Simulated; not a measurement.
# Pr4ScC: what a guessed cell relaxes into, part 2 of 4

Where does this trial cell of Pr4ScC go when cell and atoms are let free?

DFT PBE, scalar-relativistic, plane waves, PAW; 4f electrons in the core of a trivalent norm-conserving potential.

## 3. Coarse relaxation

input.yaml

```yaml
crystal:
  lattice:
    - [0.0, 4.34592574, 4.34592574]
    - [4.34592574, 0.0, 4.34592574]
    - [4.34592574, 4.34592574, 0.0]
  atoms:
    - { symbol: Pr, position: [0.375, 0.375, 0.875] }
    - { symbol: Pr, position: [0.375, 0.875, 0.375] }
    - { symbol: Pr, position: [0.875, 0.375, 0.375] }
    - { symbol: Pr, position: [0.375, 0.375, 0.375] }
    - { symbol: Sc, position: [0.0, 0.0, 0.0] }
    - { symbol: C, position: [0.75, 0.75, 0.75] }
basis:
  ecutwfc: 660
kpoints:
  mp_grid: { grid: [4, 4, 4] }
hamiltonian:
  xc: pbe
  pseudopotentials:
    kind: paw
    paw: { Pr: "pseudopotentials/pbe/nc/lanthanide_3plus/Pr.nc.paw" }
scf:
  occupations: { method: gaussian, width: 0.1 }
  lower_state_search: "off"
output:
  forces: true
  stress: true
  eigenvalues: true
relax:
  adjacent_minimum: "off"
  f_tol: 0.04
  max_steps: 70
  cell: { stress_tol: 0.4 }
```

Command:

```
> dft run input.yaml --threads 1 --pin off --max-ram 2560MiB --backend cpu --events-out ev --progress --plain --runs-dir out
```

Log:

```text
Warning: RAYON_NUM_THREADS=1 ignored (pool sized by the plan → 1); use --threads N
Pr: read from a norm-conserving record beside PAW files; such a site has no one-centre terms, and under a hybrid no exact exchange with its core (scaled_semilocal), whatever hamiltonian.pseudopotentials.frozen_core_exchange says
Engine: dft, aarch64-unknown-linux-gnu
Pseudopotentials: kind: paw
Pseudopotential: Pr, nc, valence charge 11, recommended cutoff 653.07327 eV (normal), <dir>
Pseudopotential: Sc, paw, valence charge 11, recommended cutoff 420 eV (normal), Sc.paw
Pseudopotential: C, paw, valence charge 4, recommended cutoff 420 eV (normal), C.paw
Functional definition: PBE
  parameter kappa = 0.804
  parameter beta = 0.06672455060314922
  exchange = pbe_x(kappa = kappa, mu = beta*pi^2/3)
  correlation = pbe_c(beta = beta)
Crystal: 6 atoms, lattice volume = 164.164 Å³
Basis set: ecut = 660 eV, 6303 PW (Γ), exchange–correlation on 108×108×108 points (8 copies of the dense FFT grid, shifted against one another)
Bands: 36, of which v1, the nominal top of the filled ones, is band 30 counted from 1 (29 counted from 0)
Symmetry: 24 space group operations
Space group: F-43m (ITA 216), of the structure as read, at distance tolerance 5.5e-5 Å
k-points: 8 of 64 (time reversal used)
Non-local potential: Pr, projectors of the file, l = 0: 2, l = 1: 2, l = 2: 2, l = 3: 1
Non-local potential: Sc, projectors of the file, l = 0: 3, l = 1: 2, l = 2: 3, l = 3: 1
Non-local potential: C, projectors of the file, l = 0: 2, l = 1: 2, l = 2: 1
PAW form: soft (Blöchl's): semilocal exchange-correlation on the pseudo side does not see the compensation charge
PAW one-centre angular grid: Sc, 590 points (default); XC on 64 Gauss nodes
PAW one-centre angular grid: C, 110 points (default); XC on 64 Gauss nodes
Initial density: superposition of atomic densities (chi_scale 0.1, normalization cell, long waves kept (reshape's long-wave potential 0.01 eV rms))
Initial wavefunctions: pseudopotential atomic-orbital guess
Functional: x = pbe(κ = 0.804, μ = 0.2195149727645171), c = pbe(β = 0.06672455060314922)
SCF iter   1: F=—  HF=-6398.262950 eV  |F-HF|=—  |Δ(HF+E_count)|=         —  Δρ=9.73e-2  dr2=5.89e1  ethr=3.10e-3  ⟨swp⟩=6.4  Hψ=1223  notcnv=0
preconditioner: auto → Resta (q_TF=auto, 2.300 Å⁻¹)  ε∞=19.5  [insulator: Δε(μ)=0.126 eV  Ē_g=2.934 eV  σ=0.100 eV  W_gap=0.56  n_scr=26 (ndim 8)  ℏωp=12.6 eV  f_vac=0.000  D(μ)=6.31/eV (n_scr^D=58)  ε∞_Penn≈19.5]
SCF iter   2: F=—  HF=-6389.193046 eV  |F-HF|=—  |Δ(HF+E_count)|=    9.07e0  Δρ=3.51e-2  dr2=4.46e0  ethr=3.10e-3  ⟨swp⟩=4.9  Hψ=827  notcnv=0  defer=9
preconditioner: auto → Kerker (q_TF=auto, 2.300 Å⁻¹)  [metal: Δε(μ)=0.039 eV  Ē_g=2.855 eV  σ=0.100 eV  W_gap=0.21  n_scr=26 (ndim 8)  ℏωp=12.6 eV  f_vac=0.000  D(μ)=10.40/eV (n_scr^D=112)]
SCF iter   3: F=—  HF=-6388.626426 eV  |F-HF|=—  |Δ(HF+E_count)|=   5.67e-1  Δρ=1.70e-2  dr2=1.01e0  ethr=3.10e-3  ⟨swp⟩=4.0  Hψ=476  notcnv=0  defer=3
SCF iter   4: F=—  HF=-6388.409516 eV  |F-HF|=—  |Δ(HF+E_count)|=   2.17e-1  Δρ=6.20e-3  dr2=1.13e-1  ethr=1.71e-3  ⟨swp⟩=3.2  Hψ=472  notcnv=0  defer=4
SCF iter   5: F=—  HF=-6388.385141 eV  |F-HF|=—  |Δ(HF+E_count)|=   2.44e-2  Δρ=3.00e-3  dr2=5.45e-2  ethr=1.91e-4  ⟨swp⟩=2.5  Hψ=416  notcnv=0  defer=4
SCF iter   6: F=—  HF=-6388.380976 eV  |F-HF|=—  |Δ(HF+E_count)|=   4.17e-3  Δρ=1.18e-3  dr2=5.16e-3  ethr=9.24e-5  ⟨swp⟩=2.0  Hψ=345  notcnv=0  defer=4
SCF iter   7: F=—  HF=-6388.380516 eV  |F-HF|=—  |Δ(HF+E_count)|=   4.60e-4  Δρ=3.26e-4  dr2=4.10e-4  ethr=8.74e-6  ⟨swp⟩=2.0  Hψ=318  notcnv=0  defer=4
SCF iter   8: F=—  HF=-6388.380464 eV  |F-HF|=—  |Δ(HF+E_count)|=   5.20e-5  Δρ=5.34e-5  dr2=1.13e-5  ethr=6.95e-7  ⟨swp⟩=2.0  Hψ=361  notcnv=0  defer=4
SCF iter   9: F=—  HF=-6388.380379 eV  |F-HF|=—  |Δ(HF+E_count)|=   8.44e-5  Δρ=1.11e-5  dr2=4.14e-7  ethr=1.91e-8  ⟨swp⟩=2.0  Hψ=387  notcnv=0  defer=4
SCF iter  10: F=-6388.380379 eV  HF=-6388.380379 eV  |F-HF|=1.17e-9  |Δ(HF+E_count)|=   1.32e-8  Δρ=1.52e-6  dr2=5.33e-9  ethr=1.69e-10  ⟨swp⟩=10.8  Hψ=1562  notcnv=0
SCF 1 converged in 10 iterations: F = -6388.380379 eV  dr2 = 5.33e-9
relax step   1: F+E_penalty+E_count = -6388.38037947 eV  Δ(F+E_penalty+E_count) = +0.000e0 eV  max|allowed force component| = 3.858e-2 eV/Å  Δτ_max = 0.0000 Å  P = +5.183 GPa  Ω = 164.164 Å³  (10 SCF iters, dr2 threshold 1.00e-7 eV, accepted)
Crystal: 6 atoms, lattice volume = 189.362 Å³
Basis set: ecut = 660 eV, 7391 PW (Γ), exchange–correlation on 108×108×108 points (8 copies of the dense FFT grid, shifted against one another)
Initial density: handed on by an earlier stage of this run
Initial wavefunctions: those handed on with the density
SCF iter   1: F=—  HF=-6389.242249 eV  |F-HF|=—  |Δ(HF+E_count)|=         —  Δρ=2.95e-2  dr2=6.16e0  ethr=3.10e-3  ⟨swp⟩=9.2  Hψ=1493  notcnv=0
preconditioner: auto → Kerker (q_TF=auto, 2.246 Å⁻¹)  [metal: Δε(μ)=0.057 eV  Ē_g=2.472 eV  σ=0.100 eV  W_gap=0.31  n_scr=26 (ndim 8)  ℏωp=11.8 eV  f_vac=0.000  D(μ)=11.29/eV (n_scr^D=112)]
SCF iter   2: F=—  HF=-6388.736537 eV  |F-HF|=—  |Δ(HF+E_count)|=   5.06e-1  Δρ=5.90e-3  dr2=2.80e-1  ethr=3.10e-3  ⟨swp⟩=2.6  Hψ=423  notcnv=0
SCF iter   3: F=—  HF=-6388.710351 eV  |F-HF|=—  |Δ(HF+E_count)|=   2.62e-2  Δρ=3.06e-3  dr2=3.48e-2  ethr=4.75e-4  ⟨swp⟩=2.0  Hψ=351  notcnv=0
SCF iter   4: F=—  HF=-6388.703053 eV  |F-HF|=—  |Δ(HF+E_count)|=   7.30e-3  Δρ=9.49e-4  dr2=3.63e-3  ethr=5.90e-5  ⟨swp⟩=2.0  Hψ=463  notcnv=0
SCF iter   5: F=—  HF=-6388.702739 eV  |F-HF|=—  |Δ(HF+E_count)|=   3.14e-4  Δρ=4.06e-4  dr2=5.02e-4  ethr=6.15e-6  ⟨swp⟩=2.1  Hψ=496  notcnv=0
SCF iter   6: F=—  HF=-6388.702620 eV  |F-HF|=—  |Δ(HF+E_count)|=   1.19e-4  Δρ=1.75e-4  dr2=1.61e-4  ethr=8.51e-7  ⟨swp⟩=2.0  Hψ=369  notcnv=0
SCF iter   7: F=—  HF=-6388.702609 eV  |F-HF|=—  |Δ(HF+E_count)|=   1.12e-5  Δρ=4.05e-5  dr2=6.59e-6  ethr=2.73e-7  ⟨swp⟩=2.0  Hψ=352  notcnv=0
SCF iter   8: F=-6388.702609 eV  HF=-6388.702609 eV  |F-HF|=3.01e-8  |Δ(HF+E_count)|=   2.24e-7  Δρ=6.26e-6  dr2=1.07e-7  ethr=1.02e-9  ⟨swp⟩=7.2  Hψ=1524  notcnv=0
SCF 2 converged in 8 iterations: F = -6388.702609 eV  dr2 = 1.07e-7
relax step   2: F+E_penalty+E_count = -6388.70260932 eV  Δ(F+E_penalty+E_count) = -3.222e-1 eV  max|allowed force component| = 6.331e-2 eV/Å  Δτ_max = 0.0046 Å  P = -0.416 GPa  Ω = 189.362 Å³  energy of the carried Pulay correction = -5.042e-4 eV  (8 SCF iters, dr2 threshold 6.00e-7 eV, accepted)
Crystal: 6 atoms, lattice volume = 187.383 Å³
Basis set: ecut = 660 eV, 7239 PW (Γ), exchange–correlation on 108×108×108 points (8 copies of the dense FFT grid, shifted against one another)
iter 1 solved again at ethr=5.21e-5 eV; its pass at ethr=3.10e-3 eV (dr2=3.07e-2 eV) is discarded
SCF iter   1: F=—  HF=-6388.711108 eV  |F-HF|=—  |Δ(HF+E_count)|=         —  Δρ=2.26e-3  dr2=3.58e-2  ethr=5.21e-5  ⟨swp⟩=2.0  Hψ=1418  notcnv=0
preconditioner: auto → Kerker (q_TF=auto, 2.250 Å⁻¹)  [metal: Δε(μ)=0.027 eV  Ē_g=2.457 eV  σ=0.100 eV  W_gap=0.15  n_scr=26 (ndim 8)  ℏωp=11.8 eV  f_vac=0.000  D(μ)=12.03/eV (n_scr^D=136)]
SCF iter   2: F=—  HF=-6388.707430 eV  |F-HF|=—  |Δ(HF+E_count)|=   3.68e-3  Δρ=8.82e-4  dr2=5.71e-3  ethr=5.21e-5  ⟨swp⟩=1.9  Hψ=312  notcnv=0
SCF iter   3: F=—  HF=-6388.706571 eV  |F-HF|=—  |Δ(HF+E_count)|=   8.59e-4  Δρ=2.78e-4  dr2=4.96e-4  ethr=9.67e-6  ⟨swp⟩=2.0  Hψ=344  notcnv=0
SCF iter   4: F=—  HF=-6388.706544 eV  |F-HF|=—  |Δ(HF+E_count)|=   2.68e-5  Δρ=8.23e-5  dr2=4.21e-5  ethr=8.41e-7  ⟨swp⟩=2.4  Hψ=448  notcnv=0
SCF iter   5: F=—  HF=-6388.706476 eV  |F-HF|=—  |Δ(HF+E_count)|=   6.75e-5  Δρ=5.02e-5  dr2=1.06e-5  ethr=7.14e-8  ⟨swp⟩=2.2  Hψ=440  notcnv=0
SCF iter   6: F=—  HF=-6388.706475 eV  |F-HF|=—  |Δ(HF+E_count)|=   1.07e-6  Δρ=1.89e-5  dr2=1.47e-6  ethr=1.79e-8  ⟨swp⟩=2.4  Hψ=444  notcnv=0
SCF iter   7: F=-6388.706475 eV  HF=-6388.706475 eV  |F-HF|=1.10e-7  |Δ(HF+E_count)|=   2.82e-7  Δρ=6.59e-6  dr2=1.56e-7  ethr=7.32e-10  ⟨swp⟩=6.9  Hψ=1289  notcnv=0
SCF 3 converged in 7 iterations: F = -6388.706475 eV  dr2 = 1.56e-7
relax step   3: F+E_penalty+E_count = -6388.70647502 eV  Δ(F+E_penalty+E_count) = -3.866e-3 eV  max|allowed force component| = 4.084e-2 eV/Å  Δτ_max = 0.0097 Å  P = -0.071 GPa  Ω = 187.383 Å³  energy of the carried Pulay correction = -4.672e-4 eV  (7 SCF iters, dr2 threshold 4.32e-7 eV, accepted)
Crystal: 6 atoms, lattice volume = 186.957 Å³
iter 1 solved again at ethr=4.96e-6 eV; its pass at ethr=3.10e-3 eV (dr2=2.92e-3 eV) is discarded
SCF iter   1: F=—  HF=-6388.707689 eV  |F-HF|=—  |Δ(HF+E_count)|=         —  Δρ=6.66e-4  dr2=3.04e-3  ethr=4.96e-6  ⟨swp⟩=2.0  Hψ=1369  notcnv=0
preconditioner: auto → Kerker (q_TF=auto, 2.251 Å⁻¹)  [metal: Δε(μ)=0.038 eV  Ē_g=2.462 eV  σ=0.100 eV  W_gap=0.21  n_scr=26 (ndim 8)  ℏωp=11.8 eV  f_vac=0.000  D(μ)=11.89/eV (n_scr^D=136)]
SCF iter   2: F=—  HF=-6388.707349 eV  |F-HF|=—  |Δ(HF+E_count)|=   3.39e-4  Δρ=2.91e-4  dr2=6.08e-4  ethr=4.96e-6  ⟨swp⟩=1.4  Hψ=293  notcnv=0
SCF iter   3: F=—  HF=-6388.707260 eV  |F-HF|=—  |Δ(HF+E_count)|=   8.89e-5  Δρ=6.50e-5  dr2=2.10e-5  ethr=1.03e-6  ⟨swp⟩=2.0  Hψ=366  notcnv=0
SCF iter   4: F=—  HF=-6388.707192 eV  |F-HF|=—  |Δ(HF+E_count)|=   6.86e-5  Δρ=2.46e-5  dr2=2.74e-6  ethr=3.55e-8  ⟨swp⟩=2.5  Hψ=486  notcnv=0
SCF iter   5: F=—  HF=-6388.707191 eV  |F-HF|=—  |Δ(HF+E_count)|=   3.91e-7  Δρ=7.85e-6  dr2=1.87e-7  ethr=4.65e-9  ⟨swp⟩=2.8  Hψ=546  notcnv=0
SCF iter   6: F=-6388.707191 eV  HF=-6388.707191 eV  |F-HF|=3.54e-8  |Δ(HF+E_count)|=   2.22e-8  Δρ=3.12e-6  dr2=4.79e-8  ethr=1.77e-10  ⟨swp⟩=7.0  Hψ=1249  notcnv=0
SCF 4 converged in 6 iterations: F = -6388.707191 eV  dr2 = 4.79e-8
relax step   4: F+E_penalty+E_count = -6388.70719130 eV  Δ(F+E_penalty+E_count) = -7.163e-4 eV  max|allowed force component| = 1.770e-3 eV/Å  Δτ_max = 0.0039 Å  P = -0.011 GPa  Ω = 186.957 Å³  energy of the carried Pulay correction = -4.591e-4 eV  (6 SCF iters, dr2 threshold 1.04e-7 eV, accepted)
Initial wavefunctions: pseudopotential atomic-orbital guess (no wavefunctions were taken with the density)
iter 1 solved again at ethr=1.53e-6 eV; its pass at ethr=3.10e-3 eV (dr2=9.05e-4 eV) is discarded
SCF iter   1: F=—  HF=-6388.708011 eV  |F-HF|=—  |Δ(HF+E_count)|=         —  Δρ=4.02e-5  dr2=2.86e-7  ethr=1.53e-6  ⟨swp⟩=3.6  Hψ=1937  notcnv=0
eigensolver tolerance schedule: the retry pair's looser diagonalisation over-reported the residual by 3159.29 of it (diagonalisation noise at an unbounded share of the residual, at the tolerance the schedule requests for it); recorded, not acted on — ethr = c·dr2/N_el stays at c = 1.0e-1
preconditioner: auto → Kerker (q_TF=auto, 2.251 Å⁻¹)  [metal: Δε(μ)=0.038 eV  Ē_g=2.461 eV  σ=0.100 eV  W_gap=0.21  n_scr=26 (ndim 8)  ℏωp=11.8 eV  f_vac=0.000  D(μ)=11.85/eV (n_scr^D=112)]
SCF iter   2: F=—  HF=-6388.707944 eV  |F-HF|=—  |Δ(HF+E_count)|=   6.67e-5  Δρ=2.08e-5  dr2=7.69e-8  ethr=4.85e-10  ⟨swp⟩=3.8  Hψ=774  notcnv=0
SCF iter   3: F=—  HF=-6388.707945 eV  |F-HF|=—  |Δ(HF+E_count)|=   4.97e-7  Δρ=2.65e-6  dr2=1.06e-8  ethr=1.30e-10  ⟨swp⟩=2.0  Hψ=520  notcnv=0
iter 4 did not close the SCF: its close was put off for the readings that it lacked (scf_convergence_deferred on its scf_iter line)
SCF iter   4: F=-6388.707945 eV  HF=-6388.707945 eV  |F-HF|=7.39e-10  |Δ(HF+E_count)|=   4.14e-9  Δρ=6.88e-7  dr2=1.59e-9  ethr=1.80e-11  ⟨swp⟩=2.0  Hψ=354  notcnv=0
iter 5 did not close the SCF: its close was put off for the readings that it lacked (scf_convergence_deferred on its scf_iter line)
SCF iter   5: F=-6388.707945 eV  HF=-6388.707945 eV  |F-HF|=1.19e-10  |Δ(HF+E_count)|=  1.84e-10  Δρ=3.09e-7  dr2=3.10e-10  ethr=2.69e-12  ⟨swp⟩=2.5  Hψ=369  notcnv=0
SCF iter   6: F=-6388.707945 eV  HF=-6388.707945 eV  |F-HF|=4.18e-11  |Δ(HF+E_count)|=  2.64e-11  Δρ=1.04e-7  dr2=5.32e-11  ethr=1.00e-12  ⟨swp⟩=2.0  Hψ=944  notcnv=0
SCF 5 converged in 6 iterations: F = -6388.707945 eV  dr2 = 5.32e-11
relax step   5: F+E_penalty+E_count = -6388.70794455 eV  Δ(F+E_penalty+E_count) = -7.532e-4 eV  max|allowed force component| = 1.707e-3 eV/Å  Δτ_max = 0.0000 Å  P = +0.001 GPa  Ω = 186.957 Å³  stress off target by 6.16e-4 GPa  SCF on the basis re-selected at this cell (its energy is not comparable with the rows above)  (6 SCF iters)
basis re-selected at this cell: Δ(F+E_penalty+E_count) = -7.532e-4 eV, ΔP = +0.011 GPa vs the last step (what re-selecting the basis moved, of the pressure what is left beyond the Pulay correction that the steps carried, after the strain that the cell walked since its last selection, with what the two solves' SCF thresholds leave and, on support functions, any second-order correction that the steps lacked; it is no measure of the basis error at this ecutwfc). This SCF's stress stands 6.16e-4 GPa from its target on what of the cell is left free (relax.cell.stress_tol is 4.00e-1 GPa) and its largest allowed force component is 1.71e-3 eV/Å (relax.f_tol is 4.00e-2 eV/Å): within both
SCF converged after 6 iterations
Free energy (F): -6388.707945 eV
Harris-Foulkes:  -6388.707945 eV  (|F-HF|=4.18e-11)
Internal energy: -6388.648716 eV  (E = F + TS)
E sigma→0 (E₀):  -6388.678330 eV
Entropy (-TS):   -0.059229 eV (-9.871 meV/atom)
Fermi energy:    9.447291 eV
--- Per-component energies (eV) ---
  E_band       = -480.808127
  E_kinetic    = 1276.526899
  E_local      = -2950.188150  (includes V_loc(G=0)·N_el)
  E_nonlocal   = 361.223661
  E_hartree    = 916.546517
  E_xc         = -1082.078592
  E_vxc        = -881.795032  (∫ρ·V_xc dr)
  E_paw        = -1052.357858  (= ΣΔE_a)
  E_vpaw       = -119.668459  (= ΣTr[D̂ρ^β])
  E_aug_tail   = 0.000001  (compensation charges beyond the density's cutoff)
  E_ewald      = -3858.321195
  E_smearing   = -0.059229  (= −TS)
  E_closure    = -0.000000  (closes the sum)
  Σ components = -6388.707945   (vs F -6388.707945, Δ=0.00e0)
--- Forces (eV/Å), atoms counted from 1 ---
  atom   1  Pr    -0.00170745    -0.00170745     0.00170745
  atom   2  Pr    -0.00170745     0.00170745    -0.00170745
  atom   3  Pr     0.00170745    -0.00170745    -0.00170745
  atom   4  Pr     0.00170745     0.00170745     0.00170745
  atom   5  Sc     0.00000000     0.00000000     0.00000000
  atom   6  C     -0.00000000     0.00000000     0.00000000
  max |Σ_I F_I| component: 1.73e-17 eV/Å
--- Stress (GPa, compression-positive) ---
        0.000616      -0.000000      -0.000000
       -0.000000       0.000616       0.000000
       -0.000000       0.000000       0.000616
  P = ⅓ Tr σ = 0.0006 GPa (0.006 kbar)
--- Band table (eV; the first three rows and the last of 8) ---
  k-point 0: bands = ["-40.9908", "-27.0957", "-26.6518", "-26.6518", "-26.6518", "-19.5771", "-19.5771", "-19.5771", "-10.7402", "-9.5462", "-9.5462", "-9.5462", "-9.1485", "-9.1485", "-8.1230", "-8.1230", "-8.1230", "-7.7946", "-7.7946", "-7.7946", "1.1963", "6.4389", "6.9521", "7.6086", "7.6086", "7.6086", "8.2109", "8.2109", "8.2109", "9.2590", "9.2590", "10.1672", "10.1672", "10.1672", "10.4473", "10.4473"]
  k-point 1: bands = ["-40.9908", "-27.0516", "-26.7012", "-26.6520", "-26.6520", "-19.5771", "-19.5771", "-19.5768", "-10.5287", "-9.4702", "-9.4505", "-9.4505", "-9.0792", "-9.0792", "-8.2985", "-8.2985", "-8.2111", "-8.1227", "-7.8337", "-7.8337", "1.2351", "6.7204", "7.0357", "7.9393", "7.9393", "8.1707", "8.5164", "8.5164", "8.5787", "9.4948", "9.4948", "9.8919", "9.9012", "9.9012", "10.5775", "10.5775"]
  k-point 2: bands = ["-40.9908", "-26.9896", "-26.7685", "-26.6522", "-26.6522", "-19.5771", "-19.5771", "-19.5766", "-10.2868", "-9.3730", "-9.3730", "-9.0441", "-9.0023", "-8.7904", "-8.7904", "-8.6940", "-8.6940", "-8.1223", "-7.8535", "-7.8535", "1.2711", "6.9055", "7.3066", "8.2729", "8.3918", "8.3918", "8.8483", "8.8483", "9.3810", "9.3810", "9.4630", "9.9547", "9.9547", "10.4267", "10.4894", "10.7115"]
  k-point 7: bands = ["-40.9908", "-26.8821", "-26.8790", "-26.6526", "-26.6526", "-19.5770", "-19.5770", "-19.5767", "-9.7549", "-9.7431", "-9.2049", "-9.1989", "-8.8411", "-8.8331", "-8.8092", "-8.7971", "-8.3641", "-8.3616", "-8.0608", "-8.0596", "1.2902", "7.5007", "7.8552", "8.0959", "8.7283", "8.8567", "9.0094", "9.1284", "9.3684", "9.4602", "9.5795", "9.6506", "9.7816", "10.1457", "10.4646", "10.5523"]
--- Relaxed structure (4 steps of the walk, 4 accepted, 1 SCFs on fresh bases) ---
  F+E_penalty+E_count = -6388.70794455 eV   max|allowed force component| = 1.707e-3 eV/Å   (the final SCF, on the basis selected at the relaxed cell)
  cell:  # Å, volume = 186.9569 Å³
    - [-3.057223219737354e-34, 4.5384115072764555, 4.5384115072764555]
    - [4.5384115072764555, 4.745065205634018e-33, 4.5384115072764555]
    - [4.5384115072764555, 4.5384115072764555, 2.289732807282456e-33]
  atoms:
    - { symbol: Pr, position: [0.3749191424278726, 0.3749191424278726, 0.8752425727163822] }
    - { symbol: Pr, position: [0.3749191424278726, 0.8752425727163822, 0.3749191424278726] }
    - { symbol: Pr, position: [0.8752425727163822, 0.3749191424278726, 0.3749191424278726] }
    - { symbol: Pr, position: [0.3749191424278726, 0.3749191424278726, 0.3749191424278726] }
    - { symbol: Sc, position: [-8.315851346366472e-21, 5.82109594245593e-20, -5.821095942455746e-20] }
    - { symbol: C, position: [0.7499999999999999, 0.7499999999999999, 0.7499999999999999] }
```

Wall time 36 s (1 thread of Arm Neoverse V2, shared host); peak memory 0.48 GiB.

The steps of the relaxation:

```
step  E - E(step 1) (eV/cell)  largest force component (eV/Å)  pressure (GPa)  volume (Å³)
   1                   0.0000                          0.0386            5.18       164.16
   2                  -0.3222                          0.0633           -0.42       189.36
   3                  -0.3261                          0.0408           -0.07       187.38
   4                  -0.3268                          0.0018           -0.01       186.96
   5                  -0.3276                          0.0017            0.00       186.96
```

Step 1 is the start. Step 5 repeats the geometry before it on a plane-wave basis chosen anew for that cell, so its energy need not be comparable with the rows above.

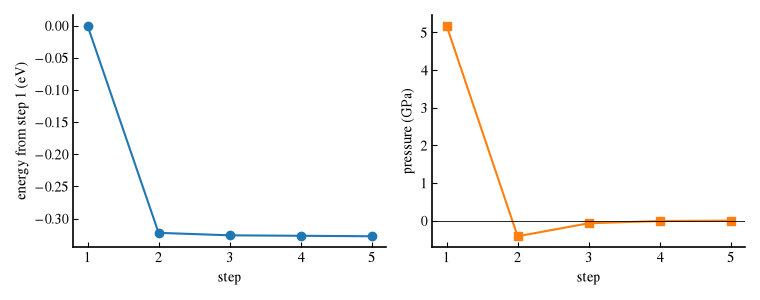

Energy and pressure along the relaxation.

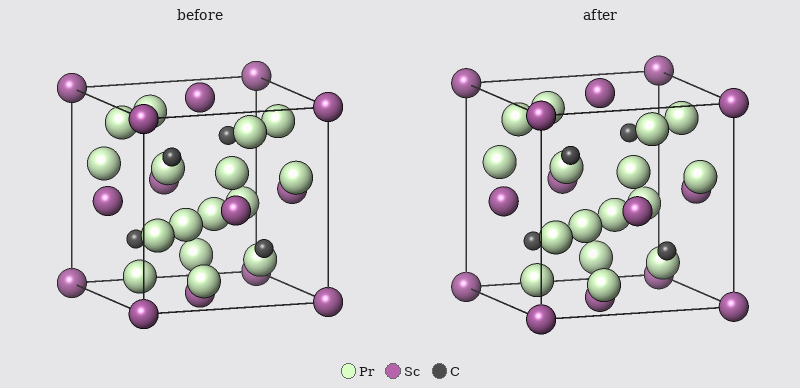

The structure before (left) and after (right) the relaxation, drawn at the same scale.

Lengths and angles in the start's conventional setting:

|  | before | after | change |
| --- | --- | --- | --- |
| a (Å) | 8.692 | 9.077 | +4.4 % |
| b (Å) | 8.692 | 9.077 | +4.4 % |
| c (Å) | 8.692 | 9.077 | +4.4 % |
| volume (Å³/atom) | 27.36 | 31.16 | +13.9 % |
| shortest distance (Å) | 3.073 | 3.207 | +4.4 % |
| space group (0.01 Å) | F-43m | F-43m | same |

Forces and stress were held to the start's 24 operations: a distortion of lower symmetry was not tested.

[end of part 2 of 4]
